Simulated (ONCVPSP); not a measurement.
# Tl, ONCV: a sweep of the radius of the p waves

One potential is built and tested. Then the radius of the p waves is changed, to learn what it costs or gains.

Method: ONCVPSP 4.0.1, PBEsol, scalar-relativistic.

### Step 1. The design

The settings as typed:

```
element                 : thallium (Tl, Z = 81)
type                    : optimised norm-conserving Vanderbilt (ONCV)
frozen core             : [Kr] 4d10 4f14 5s2
valence charge          : 19
reference configuration : 5p6 5d10 6s2 6p1
partial waves           : 6s: rc 2.20 bohr, ncon 3, nbas 6, qcut 2.8 1/bohr, 2 projectors, debl 3.6 Ha; 5p+6p: rc 1.90 bohr, ncon 5, nbas 10, qcut 8.8 1/bohr, 2 projectors; 5d: rc 1.45 bohr, ncon 4, nbas 8, qcut 5.9 1/bohr, 2 projectors, debl 1.9 Ha
local potential         : polynomial inside 1.40 bohr (lpopt 5, dvloc0 4 Ha)
core correction         : Teter function, fcfact 5.75, rcfact 1.2
```

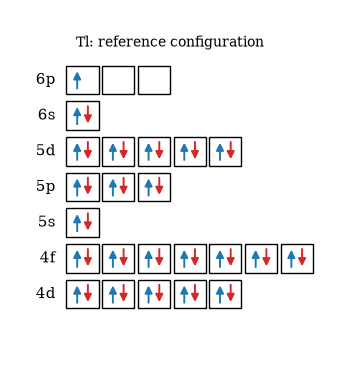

The outer shells as boxes. The arrows follow Hund's rule for the drawing; the calculation itself is spin-unpolarised.

### Step 2. Generation of the first potential

Input file Tl.dat:

```
# ATOM AND REFERENCE CONFIGURATION
# atsym  z   nc   nv     iexc    psfile
  Tl 81.00   11    4  -116133      upf
#
#   n    l    f
    1    0    2.00
    2    0    2.00
    2    1    6.00
    3    0    2.00
    3    1    6.00
    3    2   10.00
    4    0    2.00
    4    1    6.00
    4    2   10.00
    4    3   14.00
    5    0    2.00
    5    1    6.00
    5    2   10.00
    6    0    2.00
    6    1    1.00
#
# PSEUDOPOTENTIAL AND OPTIMIZATION
# lmax
    2
#
#   l,   rc,      ep,       ncon, nbas, qcut
    0    2.20    0.00    3    6    2.80
    1    1.90    0.00    5   10    8.80
    2    1.45    0.00    4    8    5.90
#
# LOCAL POTENTIAL
# lloc, lpopt,  rc(5),   dvloc0
    4    5    1.40    4.00
#
# VANDERBILT-KLEINMAN-BYLANDER PROJECTORs
# l, nproj, debl
    0    2    3.60
    1    2    1.70
    2    2    1.90
#
# MODEL CORE CHARGE
# icmod, fcfact, rcfact
    3    5.75    1.20
#
# LOG DERIVATIVE ANALYSIS
# epsh1, epsh2, depsh
   -4.00    5.00    0.02
#
# OUTPUT GRID
# rlmax, drl
    6.00    0.01
#
# TEST CONFIGURATIONS
# ncnf
    4
# nvcnf
#   n    l    f
    4
    5    1    6.00
    5    2   10.00
    6    0    2.00
    6    1    0.00
#
    4
    5    1    6.00
    5    2   10.00
    6    0    1.00
    6    1    0.00
#
    4
    5    1    6.00
    5    2   10.00
    6    0    0.00
    6    1    0.00
#
    4
    5    1    6.00
    5    2   10.00
    6    0    1.00
    6    1    2.00
#
```

Started as:

```sh
$ oncvpsp.x < Tl.dat > Tl.out
```

Output in Tl.out (without the consistency checks and plot data):

```text
ONCVPSP  (Optimized Norm-Conservinng Vanderbilt PSeudopotential)
scalar-relativistic version 4.0.1

#   n    l    f        energy (Ha)
    1    0    2.00    -3.1460757E+03
    2    0    2.00    -5.6016000E+02
    2    1    6.00    -4.8175610E+02
    3    0    2.00    -1.3369848E+02
    3    1    6.00    -1.1113944E+02
    3    2   10.00    -8.7782384E+01
    4    0    2.00    -2.9827051E+01
    4    1    6.00    -2.2433544E+01
    4    2   10.00    -1.3775434E+01
    4    3   14.00    -4.1922453E+00
    5    0    2.00    -4.8156683E+00
    5    1    6.00    -2.7961517E+00
    5    2   10.00    -5.6884188E-01
    6    0    2.00    -3.5266879E-01
    6    1    1.00    -8.6771600E-02

Reference configufation results
  iterations    25
  all-electron total energy (Ha)   -2.02404691D+04

Begin loop to  construct optimized pseudo wave functions
and semi-local pseudopoentials for all angular momenta

   Wellstate for l =  0  n =  9
     eigenvalue =   3.2473
     asymptotic potential =   3.7473
     half-point radius =  4.4181

Calculating optimized projector #   1

 for l=   0

    Fraction of norm inside rc  0.430647
    Optimizing pswf for qcut=   2.80 a_B^-1,  ecut=   3.92 Ha
    Residual kinetic energy error=  4.43D-03 Ha

    Energy error per electron        Cutoff
         Ha          eV             Ha
         0.01000     0.27211        3.25
         0.00100     0.02721       12.17
         0.00010     0.00272       20.63
         0.00001     0.00027       43.96

Calculating optimized projector #   2

 for l=   0

    Fraction of norm inside rc  0.094874
    Optimizing pswf for qcut=   2.80 a_B^-1,  ecut=   3.92 Ha
    Residual kinetic energy error=  2.60D-01 Ha

    Energy error per electron        Cutoff
         Ha          eV             Ha
         0.01000     0.27211       13.52
         0.00100     0.02721       25.37
         0.00010     0.00272       37.20
         0.00001     0.00027       66.49

Calculating optimized projector #   1

 for l=   1

    Fraction of norm inside rc  0.984193
    Optimizing pswf for qcut=   8.79 a_B^-1,  ecut=  38.66 Ha
    Residual kinetic energy error=  4.41D-08 Ha

    Energy error per electron        Cutoff
         Ha          eV             Ha
         0.01000     0.27211       13.98
         0.00100     0.02721       17.34
         0.00010     0.00272       20.04
         0.00001     0.00027       26.85

Calculating optimized projector #   2

 for l=   1

    Fraction of norm inside rc  0.065123
    Optimizing pswf for qcut=   8.79 a_B^-1,  ecut=  38.66 Ha
    Residual kinetic energy error=  4.41D-08 Ha

    Energy error per electron        Cutoff
         Ha          eV             Ha
         0.01000     0.27211        9.86
         0.00100     0.02721       13.64
         0.00010     0.00272       16.89
         0.00001     0.00027       27.53

   Wellstate for l =  2  n =  6
     eigenvalue =   1.3312
     asymptotic potential =   1.8312
     half-point radius =  2.7087

Calculating optimized projector #   1

 for l=   2

    Fraction of norm inside rc  0.617676
    Optimizing pswf for qcut=   5.90 a_B^-1,  ecut=  17.40 Ha
    Residual kinetic energy error=  1.03D-02 Ha

    Energy error per electron        Cutoff
         Ha          eV             Ha
         0.01000     0.27211       17.49
         0.00100     0.02721       52.22
         0.00010     0.00272      104.82
         0.00001     0.00027      119.15

Calculating optimized projector #   2

 for l=   2

    Fraction of norm inside rc  0.145095
    Optimizing pswf for qcut=   5.90 a_B^-1,  ecut=  17.40 Ha
    Residual kinetic energy error=  9.28D-03 Ha

    Energy error per electron        Cutoff
         Ha          eV             Ha
         0.01000     0.27211       17.20
         0.00100     0.02721       23.81
         0.00010     0.00272       64.70
         0.00001     0.00027      140.62

Construct Vanderbilt / Kleinmman-Bylander projectors

B matrix Hermiticity error, ll=   0
   1   2    2.4081E-04

  Orthonormal projector coefficients  9.1140E+00  1.7541E+00

B matrix Hermiticity error, ll=   1
   1   2    3.0944E-04

  Orthonormal projector coefficients  1.9626E+00 -1.2795E+00

B matrix Hermiticity error, ll=   2
   1   2    3.6623E-04

  Orthonormal projector coefficients -6.5782E+00 -1.7560E+00

Model core correction analysis
  based on d2Exc/dn_idn_j

d2excae - all-electron derivatives

   -2.498982D-02   -1.732397D-02   -2.749543D-03   -8.697406D-04
   -1.732402D-02   -1.812879D-02   -8.906681D-03   -3.288547D-03
   -2.749468D-03   -8.905970D-03   -2.338249D-02   -1.757121D-02
   -8.697212D-04   -3.287630D-03   -1.756637D-02   -2.712034D-02

d2excps - pseudofunction derivatives with no core correction

   -3.670278D-02   -2.151036D-02   -3.630112D-03   -1.422670D-03
   -2.151065D-02   -2.072335D-02   -9.776887D-03   -3.443871D-03
   -3.630091D-03   -9.776191D-03   -2.311683D-02   -1.752651D-02
   -1.422704D-03   -3.442954D-03   -1.752168D-02   -2.714532D-02

rms 2nd derivative error    3.379899E-03

rmatch, rhocmatch    0.8004   19.9067

Teter function model core charge with specified parameters

d2excps - pseudofunction derivatives with core correction

   -2.674901D-02   -1.852525D-02   -3.361571D-03   -9.594241D-04
   -1.852528D-02   -1.970556D-02   -9.711415D-03   -3.311933D-03
   -3.361521D-03   -9.710721D-03   -2.311512D-02   -1.751327D-02
   -9.594062D-04   -3.311015D-03   -1.750843D-02   -2.712335D-02

rms 2nd derivative error    8.142053E-04

Pseudoatom total energy -133.876721

Diagnostic tests using Vanderbilt-Kleinman-Bylander pseudopotentials
  1 or more projectors used as specified by nproj input data

   l    rcore       rmatch      e in        delta e   norm test  slope test

   0   2.2129304   2.2801198  -0.3526688   0.0000416   1.0000405   1.0005397
   0   2.2129304   2.2801198   3.2473312   0.0003098   1.0001419   1.0001419

   1   1.9055408   1.9633971  -2.7961517   0.0000050   1.0002817   1.0002670
   1   1.9055408   1.9633971  -0.0867716   0.0000024   1.0000300   1.0000228

   2   1.4558248   1.5000268  -0.5688419  -0.0000218   1.0001596   1.0001514
   2   1.4558248   1.5000268   1.3311581  -0.0000396   1.0004034   1.0004034

 Testing for bound ghosts
   n   l    E NL Schr. Eq   E Basis Diag.   E Cutoff

   1   0       -0.352627       -0.351166     25.58

   2   1       -2.796147       -2.796146    138.61
   3   1       -0.086769       -0.040578    138.61

   3   2       -0.568864       -0.566775    162.51

 Testing for highly-localized positive-energy ghosts
       l    <radius>/rc     E Basis Diag.   E Cutoff

       0        0.355633        1.239401     25.58  WARNING - GHOST(+)

Test configuration 0

   n   l     f        eae           eps        diff
   1   0  2.0000-3146.07569238
   2   0  2.0000 -560.16000294
   2   1  6.0000 -481.75609672
   3   0  2.0000 -133.69848216
   3   1  6.0000 -111.13944245
   3   2 10.0000  -87.78238375
   4   0  2.0000  -29.82705092
   4   1  6.0000  -22.43354424
   4   2 10.0000  -13.77543432
   4   3 14.0000   -4.19224533
   5   0  2.0000   -4.81566826
   5   1  6.0000   -2.79615169   -2.79614669    5.01D-06
   5   2 10.0000   -0.56884188   -0.56886364   -2.18D-05
   6   0  2.0000   -0.35266879   -0.35262722    4.16D-05
   6   1  1.0000   -0.08677160   -0.08676922    2.38D-06

    Total energies and differences
      AE_ref= -2.02404691D+04  AE_tst= -2.02404691D+04  dif=  0.00D+00
      PS_ref= -1.33876721D+02  PS_tst= -1.33876721D+02  dif= -1.51D-12
      PSP excitation error=  1.51D-12

Test configuration 1

   n   l     f        eae           eps        diff
   1   0  2.0000-3146.34542310
   2   0  2.0000 -560.42876149
   2   1  6.0000 -482.02493616
   3   0  2.0000 -133.96714313
   3   1  6.0000 -111.40811385
   3   2 10.0000  -88.05099417
   4   0  2.0000  -30.09571251
   4   1  6.0000  -22.70220707
   4   2 10.0000  -14.04407601
   4   3 14.0000   -4.46088031
   5   0  2.0000   -5.08443951
   5   1  6.0000   -3.06532999   -3.06594115   -6.11D-04
   5   2 10.0000   -0.83724118   -0.83721927    2.19D-05
   6   0  2.0000   -0.60185733   -0.60169412    1.63D-04

    Total energies and differences
      AE_ref= -2.02404691D+04  AE_tst= -2.02402799D+04  dif=  1.89D-01
      PS_ref= -1.33876721D+02  PS_tst= -1.33687442D+02  dif=  1.89D-01
      PSP excitation error= -9.94D-05

Test configuration 2

   n   l     f        eae           eps        diff
   1   0  2.0000-3146.73903039
   2   0  2.0000 -560.81894666
   2   1  6.0000 -482.41520015
   3   0  2.0000 -134.35760491
   3   1  6.0000 -111.79858084
   3   2 10.0000  -88.44123011
   4   0  2.0000  -30.48633057
   4   1  6.0000  -23.09277429
   4   2 10.0000  -14.43450406
   4   3 14.0000   -4.85124756
   5   0  2.0000   -5.47461414
   5   1  6.0000   -3.45567489   -3.45424086    1.43D-03
   5   2 10.0000   -1.21979812   -1.21957853    2.20D-04
   6   0  1.0000   -0.93435199   -0.93477963   -4.28D-04

    Total energies and differences
      AE_ref= -2.02404691D+04  AE_tst= -2.02395139D+04  dif=  9.55D-01
      PS_ref= -1.33876721D+02  PS_tst= -1.32921095D+02  dif=  9.56D-01
      PSP excitation error= -4.51D-04

Test configuration 3

psatom: WARNING lschvkbb convergence error n,l,iter=   3   1   4
ea(ii),et,emin,emax -9.435554E-02 -1.037911E-01 -1.037911E-01 -1.037911E-01
run_config: WARNING for fully non-local PS atom, stg. 1
 WARNING no output for configuration 4

Test configuration 4

   n   l     f        eae           eps        diff
   1   0  2.0000-3146.14800127
   2   0  2.0000 -560.23090796
   2   1  6.0000 -481.82695145
   3   0  2.0000 -133.76992086
   3   1  6.0000 -111.21087280
   3   2 10.0000  -87.85368441
   4   0  2.0000  -29.89877081
   4   1  6.0000  -22.50524069
   4   2 10.0000  -13.84706637
   4   3 14.0000   -4.26388621
   5   0  2.0000   -4.88760043
   5   1  6.0000   -2.86813138   -2.86570322    2.43D-03
   5   2 10.0000   -0.63644422   -0.63640198    4.22D-05
   6   0  1.0000   -0.39874414   -0.39929370   -5.50D-04
   6   1  2.0000   -0.11739375   -0.11734083    5.29D-05

    Total energies and differences
      AE_ref= -2.02404691D+04  AE_tst= -2.02401953D+04  dif=  2.74D-01
      PS_ref= -1.33876721D+02  PS_tst= -1.33602649D+02  dif=  2.74D-01
      PSP excitation error= -3.26D-04
```

Wall time 5.8 s (1 thread, shared host).

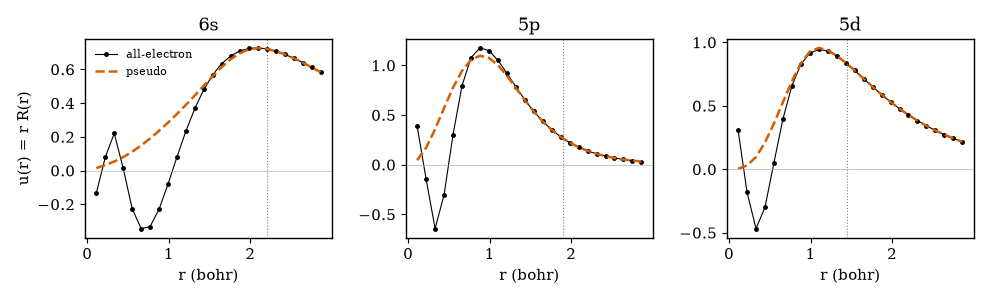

Bound waves of the atom and their pseudo partners (6s, 5p, 5d), with the matching radii dotted. The curves join 26 sampled radii, too few to resolve the innermost nodes.

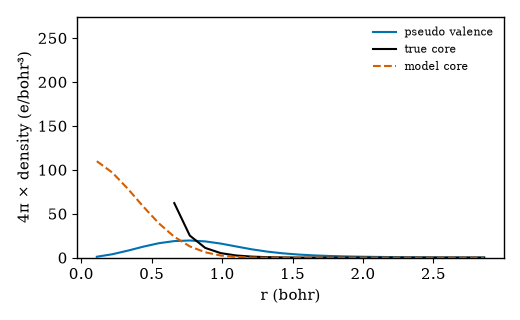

Valence density, true core and model core. The true core is left out near the nucleus, where the program caps it.

### Step 3. The configuration tests of the same run

1 test gave no usable energy difference (5p6 5d10 6s0 6p0).

Energies count from the reference configuration 5p6 5d10 6s2 6p1; the error is all-electron less pseudo.

```tsv
valence configuration	charge	ΔE all-electron (eV)	error AE − PS (meV)
5p6 5d10 6s2 6p0	+1	5.148	-2.7
5p6 5d10 6s1 6p0	+2	25.992	-12
5p6 5d10 6s1 6p2	0	7.449	-8.9
```

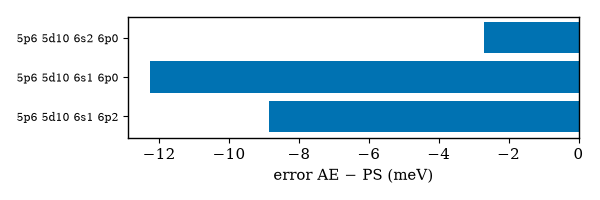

Error of the potential in each test configuration.

### Step 4. Does it scatter like the atom?

Taken from the files of the generation run. The phase is arctan(r·R′/R) of the radial function R, unwrapped, with energies in Ha. A pole is an energy at which the radial function vanishes at the test radius. The pseudo phase is shifted by a multiple of π to meet the all-electron one at the reference energy. Levels narrower than the energy grid can be missing from the poles. The last column is the largest difference on the grid between −0.5 and +0.5 Ha.

```tsv
channel	radius (bohr)	reference (Ha)	poles AE	poles PS	window around the reference with phases within 0.05 rad (Ha)	largest difference near zero (rad)
s	2.24	-0.35	1.17	1.01, 1.39	below 1.1	0.004
p	1.93	-0.09	-2.66, 4.12	-2.66, 4.08	the whole range	0.000
d	1.47	-0.57	1.41	1.41	the whole range	0.000
```

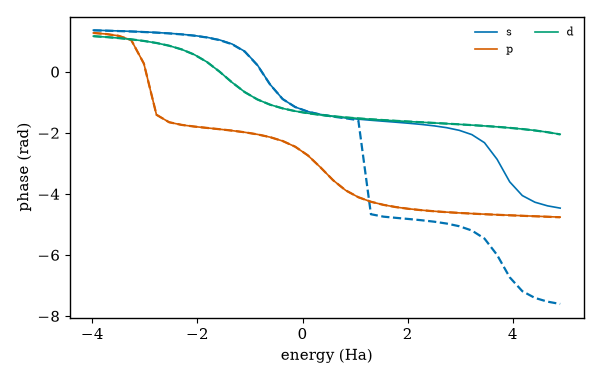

All-electron (solid) and pseudo (dashed) phases against energy.

(Continued in part 2 of 3.)
